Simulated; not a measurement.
```json
{"atom": "C", "x (Å)": "-1.8195", "y (Å)": "0.6621", "z (Å)": "-1.4130"}
{"atom": "C", "x (Å)": "-0.8318", "y (Å)": "0.3017", "z (Å)": "-0.6463"}
{"atom": "C", "x (Å)": "0.1578", "y (Å)": "-0.0596", "z (Å)": "0.1222"}
{"atom": "C", "x (Å)": "0.8326", "y (Å)": "0.9141", "z (Å)": "1.0442"}
{"atom": "C", "x (Å)": "0.6753", "y (Å)": "-1.4688", "z (Å)": "0.1265"}
{"atom": "H", "x (Å)": "-2.8502", "y (Å)": "0.6000", "z (Å)": "-1.0759"}
{"atom": "H", "x (Å)": "-1.6491", "y (Å)": "1.0381", "z (Å)": "-2.4177"}
{"atom": "H", "x (Å)": "0.7574", "y (Å)": "0.5732", "z (Å)": "2.0821"}
{"atom": "H", "x (Å)": "0.3918", "y (Å)": "1.9078", "z (Å)": "0.9729"}
{"atom": "H", "x (Å)": "1.8993", "y (Å)": "0.9883", "z (Å)": "0.8080"}
{"atom": "H", "x (Å)": "0.5939", "y (Å)": "-1.9032", "z (Å)": "1.1284"}
{"atom": "H", "x (Å)": "1.7359", "y (Å)": "-1.4876", "z (Å)": "-0.1454"}
{"atom": "H", "x (Å)": "0.1272", "y (Å)": "-2.1010", "z (Å)": "-0.5711"}
```

Geometry: PBE0-D4/def2-TZVP.

The calculation used an electronic-structure code, RKS PBE0-D4/def2-TZVPP.

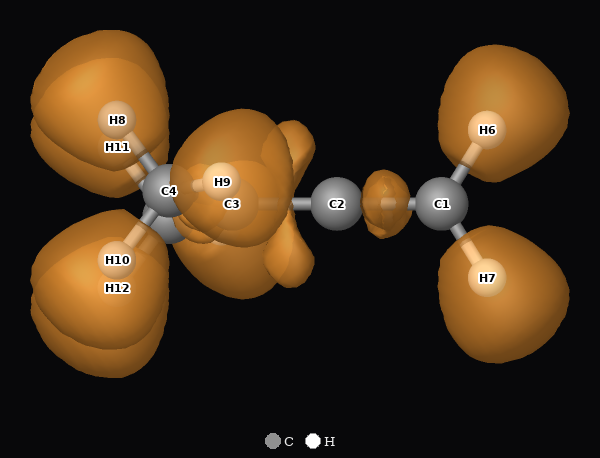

C5H8 (SMILES C=C=C(C)C). Isosurface of the electron localisation function at 0.85 (orange), seen from one side. Only the valence region is drawn (cores and ρ < 0.01 e/Å³ removed).

Question: Identify the bonds, lone pairs and shells in this picture.

Answer: The surface consists of four regions between bonded C–C atoms (shared pairs) and eight regions around hydrogen nuclei. Profiles from the grid: C–C (1.30 Å): the ELF peaks at about 0.90 between the atoms (a short, multiple covalent bond). C–H (1.09 Å): the ELF climbs to about 1 towards the hydrogen, as it does in any bond to H: an ordinary covalent bond to hydrogen.

Cost: a run of the PBE0-D4/def2-TZVPP single point behind this (13 atoms in its input) took 2.9 s on 4 threads of Arm Neoverse V1. Command: `dft run in.yaml --threads 4 --pin off --events-out ev --progress --plain --max-ram 10444MiB`. The host was shared with other jobs. The program was a development build.
